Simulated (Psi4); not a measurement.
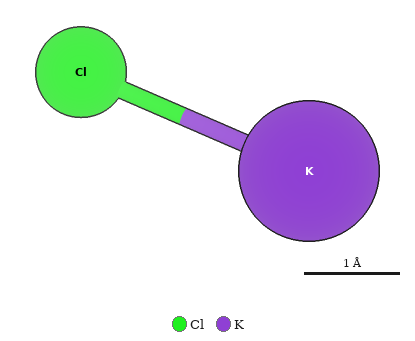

**Figure 1.** The structure as given in the input (ball-and-stick view, seen at an oblique angle). Sticks mark near contacts.

## Run report: KCl, single-point calculation

KCl, multiplicity 3, computed with PBE/def2-TZVP, UKS (Psi4 1.11).

The geometry is that of the parent species in another charge or spin state. The geometry comes from this level: PBE0-D4/def2-TZVP.

## Log
```
Psi4 1.11 release

   => Loading Basis Set <=

    Name: DEF2-TZVP
    Role: ORBITAL
    Keyword: BASIS

         ---------------------------------------------------------
                                   SCF
                              UKS Reference
                        1 Threads,   1525 MiB Core
         ---------------------------------------------------------

  ==> Geometry <==

    Molecular point group: c1
    Full point group: C_inf_v

    Geometry (in Bohr), charge = 0, multiplicity = 3:

       Center              X                  Y                   Z               Mass
    ------------   -----------------  -----------------  -----------------  -----------------
         CL          -0.000000000000     0.000000000000     2.673356986100    34.968852682000
         K            0.000000000000    -0.000000000000    -2.399264213890    38.963706486400

  Running in c1 symmetry.

  Rotational constants: A = ************  B =      0.12695  C =      0.12695 [cm^-1]
  Rotational constants: A = ************  B =   3805.78423  C =   3805.78423 [MHz]
  Nuclear repulsion =   63.675166598412730

  Charge       = 0
  Multiplicity = 3
  Electrons    = 36
  Nalpha       = 19
  Nbeta        = 17

  ==> Algorithm <==

  SCF Algorithm Type is PK.
  DIIS enabled.
  MOM disabled.
  Fractional occupation disabled.
  Guess Type is SAD.
  Energy threshold   = 1.00e-06
  Density threshold  = 1.00e-06
  Integral threshold = 1.00e-12

  ==> Primary Basis <==

  Basis Set: DEF2-TZVP
    Blend: DEF2-TZVP
    Number of shells: 26
    Number of basis functions: 70
    Number of Cartesian functions: 78
    Spherical Harmonics?: true
    Max angular momentum: 3

  ==> DFT Potential <==

   => LibXC <=

    Version 7.1.2

   => Composite Functional: PBE <=

    PBE GGA Exchange-Correlation Functional

    Deriv               =              1
    GGA                 =           TRUE
    Meta                =          FALSE

    Exchange Hybrid     =          FALSE
    MP2 Hybrid          =          FALSE

   => Exchange Functionals <=

    1.0000     XC_GGA_X_PBE

   => Correlation Functionals <=

    1.0000     XC_GGA_C_PBE

   => LibXC Density Thresholds  <==

    XC_GGA_C_PBE:  1.00E-12
    XC_GGA_X_PBE:  1.00E-15

   => Molecular Quadrature <=

    Radial Scheme          =       TREUTLER
    Pruning Scheme         =           NONE
    Nuclear Scheme         =       TREUTLER

    Blocking Scheme        =         OCTREE
    BS radius alpha        =              1
    Pruning alpha          =              1
    Radial Points          =             25
    Spherical Points       =             50
    Total Points           =           2431
    Total Blocks           =             36
    Max Points             =            188
    Max Functions          =             69
    Weights Tolerance      =       1.00E-15

  ==> Integral Setup <==

  Using in-core PK algorithm.
   Calculation information:
      Number of atoms:                   2
      Number of AO shells:              26
      Number of primitives:             58
      Number of atomic orbitals:        78
      Number of basis functions:        70

      Integral cutoff                 1.00e-12
      Number of threads:                 1

  Performing in-core PK
  Using 6177710 doubles for integral storage.
  We computed 56002 shell quartets total.
  Whereas there are 61776 unique shell quartets.

  ==> DiskJK: Disk-Based J/K Matrices <==

    J tasked:                  Yes
    K tasked:                   No
    wK tasked:                  No
    Memory [MiB]:             1139
    Schwarz Cutoff:          1E-12

  Cached 100.0% of DFT collocation blocks in 0.004 [GiB].

  Minimum eigenvalue in the overlap matrix is 2.8636483012E-02.
  Reciprocal condition number of the overlap matrix is 8.6872756854E-03.
    Using symmetric orthogonalization.

  ==> Pre-Iterations <==

  SCF Guess: Superposition of Atomic Densities via on-the-fly atomic UHF (no occupation information).

   -------------------------
    Irrep   Nso     Nmo
   -------------------------
     A         70      70
   -------------------------
    Total      70      70
   -------------------------

  ==> Iterations <==

                        Total Energy        Delta E     RMS |[F,P]|

   @UKS iter SAD: -1059.51909818671129   -1.05952e+03   0.00000e+00
   @UKS iter   1: -1059.64644214358100   -1.27344e-01   4.03911e-03 ADIIS/DIIS
   @UKS iter   2: -1059.65626675678232   -9.82461e-03   2.71193e-03 ADIIS/DIIS
   @UKS iter   3: -1059.66762277847556   -1.13560e-02   3.06605e-04 ADIIS/DIIS
   @UKS iter   4: -1059.66784248208478   -2.19704e-04   1.03589e-04 ADIIS/DIIS
   @UKS iter   5: -1059.66786813057615   -2.56485e-05   2.31762e-05 DIIS
   @UKS iter   6: -1059.66786960182117   -1.47125e-06   6.93992e-06 DIIS
   @UKS iter   7: -1059.66786988566491   -2.83844e-07   5.23826e-06 DIIS
   @UKS iter   8: -1059.66787008824417   -2.02579e-07   5.39602e-06 DIIS
   @UKS iter   9: -1059.66786846717241    1.62107e-06   3.64376e-06 DIIS
   @UKS iter  10: -1059.66786771881925    7.48353e-07   1.94020e-06 DIIS
   @UKS iter  11: -1059.66786768711972    3.16995e-08   8.98504e-07 DIIS
  Energy and wave function converged.

  ==> Post-Iterations <==

   Electrons on quadrature grid:
      Nalpha   =   19.0064155197 ; deviation = 6.416e-03
      Nbeta    =   17.0043347456 ; deviation = 4.335e-03
      Ntotal   =   36.0107502653 ; deviation = 1.075e-02

   @Spin Contamination Metric:   2.861845163E-03
   @S^2 Expected:                2.000000000E+00
   @S^2 Observed:                2.002861845E+00
   @S   Expected:                1.000000000E+00
   @S   Observed:                1.000000000E+00

    Orbital Energies [Eh]
    ---------------------

    Alpha Occupied:

       1A   -128.808003     2A   -100.762686     3A    -12.877079
       4A    -10.290447     5A    -10.290330     6A    -10.289904
       7A     -9.266923     8A     -7.101565     9A     -7.079297
      10A     -7.078306    11A     -1.281466    12A     -0.819297
      13A     -0.687777    14A     -0.687643    15A     -0.687094
      16A     -0.410742    17A     -0.358817    18A     -0.357186
      19A     -0.085114

    Alpha Virtual:

      20A     -0.028383    21A     -0.024175    22A     -0.014926
      23A      0.012246    24A      0.025762    25A      0.026796
      26A      0.033477    27A      0.039777    28A      0.063279
      29A      0.185413    30A      0.185517    31A      0.193713
      32A      0.213216    33A      0.213283    34A      0.270236
      35A      0.287644    36A      0.292985    37A      0.303596
      38A      0.319055    39A      0.345141    40A      0.353962
      41A      0.381378    42A      0.565765    43A      0.568414
      44A      0.593591    45A      0.794530    46A      0.917002
      47A      1.055863    48A      1.056121    49A      1.058470
      50A      1.061162    51A      1.132981    52A      1.541144
      53A      1.555114    54A      1.589765    55A      1.622175
      56A      1.713919    57A      1.872553    58A      1.877125
      59A      1.882122    60A      1.917107    61A      1.934660
      62A      1.969446    63A      2.021133    64A      2.041542
      65A      2.088125    66A      2.089875    67A     10.395202
      68A     10.433161    69A     10.438400    70A     24.063051

    Beta Occupied:

       1A   -128.807710     2A   -100.756860     3A    -12.876681
       4A    -10.290125     5A    -10.290033     6A    -10.289498
       7A     -9.261053     8A     -7.084627     9A     -7.075471
      10A     -7.074588    11A     -1.279764    12A     -0.778508
      13A     -0.684875    14A     -0.684490    15A     -0.683592
      16A     -0.343508    17A     -0.340865

    Beta Virtual:

      18A     -0.327814    19A     -0.053024    20A      0.009976
      21A      0.010772    22A      0.014249    23A      0.043218
      24A      0.059418    25A      0.060848    26A      0.064882
      27A      0.065221    28A      0.092581    29A      0.207579
      30A      0.210278    31A      0.211578    32A      0.234598
      33A      0.235273    34A      0.307500    35A      0.321415
      36A      0.329590    37A      0.333146    38A      0.351154
      39A      0.364353    40A      0.394005    41A      0.398560
      42A      0.582604    43A      0.582907    44A      0.614321
      45A      0.814359    46A      0.930849    47A      1.063095
      48A      1.063367    49A      1.066169    50A      1.066730
      51A      1.141467    52A      1.580720    53A      1.597626
      54A      1.628230    55A      1.628320    56A      1.731345
      57A      1.912995    58A      1.946116    59A      1.950312
      60A      1.964274    61A      1.978083    62A      1.983251
      63A      2.039887    64A      2.100597    65A      2.101783
      66A      2.109644    67A     10.436715    68A     10.439893
      69A     10.445105    70A     24.076373

    Final Occupation by Irrep:
              A
    DOCC [    17 ]
    SOCC [     2 ]
    NA   [    19 ]
    NB   [    17 ]

  @UKS Final Energy: -1059.66786768711972

   => Energetics <=

    Nuclear Repulsion Energy =             63.6751665984127300
    One-Electron Energy =               -1585.5642152975058252
    Two-Electron Energy =                 523.4886847744450051
    DFT Exchange-Correlation Energy =     -61.2675037624715841
    Empirical Dispersion Energy =           0.0000000000000000
    VV10 Nonlocal Energy =                  0.0000000000000000
    Total Energy =                      -1059.6678676871197240

  UHF NO Occupations:
  HONO-2 :   17  A 1.9988763
  HONO-1 :   18  A 1.0000000
  HONO-0 :   19  A 1.0000000
  LUNO+0 :   20  A 0.0011237
  LUNO+1 :   21  A 0.0001469
  LUNO+2 :   22  A 0.0001344
  LUNO+3 :   23  A 0.0000111

Computation Completed

Properties will be evaluated at   0.000000,   0.000000,   0.000000 [a0]

Properties computed using the SCF density matrix

 Multipole Moments:

 ------------------------------------------------------------------------------------
     Multipole            Electronic (a.u.)      Nuclear  (a.u.)        Total (a.u.)
 ------------------------------------------------------------------------------------

 L = 1.  Multiply by 2.5417464519 to convert [e a0] to [Debye]
 Dipole X            :         -0.0000917            0.0000000           -0.0000917
 Dipole Y            :          0.0000013           -0.0000000            0.0000013
 Dipole Z            :          0.9612435           -0.1389513            0.8222922
 Magnitude           :                                                    0.8222922

 ------------------------------------------------------------------------------------

	total time  =          2 seconds =       0.03 minutes
```

## Standard output
```
pbe/def2-TZVP energy: -1059.6678676871 Eh
```

This output came from the following input.

## Input file (clk.py)
```python
import psi4

psi4.set_memory('1600 MB')
psi4.set_num_threads(1)
psi4.set_output_file('output.dat', False)

mol = psi4.geometry("""
0 3
Cl     2.15910658    -0.76639733     1.08800982
K     -2.15910658     0.76639733    -1.08800982
units bohr
symmetry c1
""")

psi4.set_options({
    'reference': 'uks',
    'puream': True,
    'scf_type': 'pk',
    'dft_radial_points': 25,
    'dft_spherical_points': 50,
    'maxiter': 100,
})

e = psi4.energy("pbe/def2-TZVP", molecule=mol)
print(f'pbe/def2-TZVP energy: {e:.10f} Eh')
```

Launch command:
```bash
python clk.py
```

## Summary

```csv
quantity,value
outcome,converged
total energy,−1059.667868 hartree
basis functions,70
⟨S²⟩,2.003
dipole moment,2.09 D
hardware,"1 thread of Intel Xeon @ 2.70GHz, 189 GiB of memory available, shared host"
wall time,4.5 s
peak memory,0.27 GiB
```

## Notes

Settings noted for this run: grid set to [25, 50] (from [15, 26]); partner set to triplet (from base). These settings are looser than, or depart from, a standard set-up, so the numbers are not reference values for this system.
